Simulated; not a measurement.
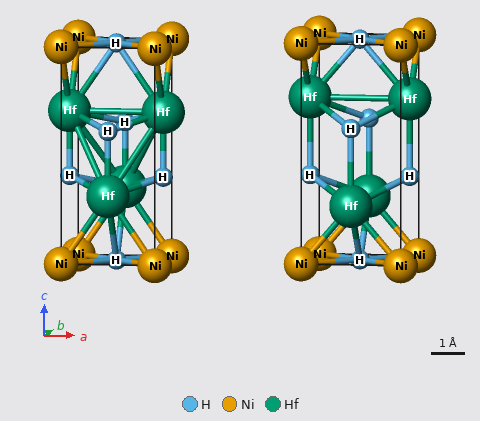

Two geometries of solid Hf2NiH3 (a generated structure, set up in P-4m2), drawn at one scale. One is the start of a relaxation, the other its converged end. Style: ball-and-stick. Shown: the cell of the calculation, slightly off an axis.

The calculation used DFT, PAW plane waves, PBEsol, spin-orbit. Settings: plane-wave cutoff 420 eV; k-point mesh 6 × 6 × 3; occupations fermi dirac; smearing width 0.1 eV; spin-orbit; potentials kind: paw_fr; cell and atoms relaxed; force threshold 0.03 eV/Å; at most 80 steps.

Which of the two is the end point?

Answer. The left one is the relaxed one. The start is a swapped structure. The largest moves relative to the cell, 0.34 Å, are those of Hf atoms. By element the largest moves are Hf 0.34 Å, H 0.02 Å. Ni stays in place. Cell: a = b 3.160 → 2.971 Å (−6.0 %), c 6.925 → 6.817 Å (−1.6 %). Volume −13.0 %. Among the contacts that change: Hf–Hf 3.936 → 3.277 Å, H–Hf 2.437 → 2.039 Å, H–Hf 2.374 → 2.154 Å, Hf–Hf 3.160 → 2.971 Å. New near contacts form: Hf–Hf (3.94 → 3.28 Å). Bond angles that change, for instance: Hf–H–Hf 140.4° → 154.4°, Hf–Ni–Hf 81.2° → 69.3°, Hf–Ni–Hf 125.2° → 132.6°. The space group stays P-4m2 (No. 115). Over 6 accepted moves (7 points after the start) the energy falls by 200 meV per atom. The largest force component goes from 2.1 to 0.0023 eV/Å. Pressure: −7.21 GPa at the start and −0.02 GPa at the end. At 1 point the geometry stayed and the basis and grid were re-selected for the new cell (energy shift of 0.8 meV per atom at most each time). The run took 4.1 min on 2 threads of Arm Neoverse V1, with other jobs on the host, peak memory 0.84 GiB.
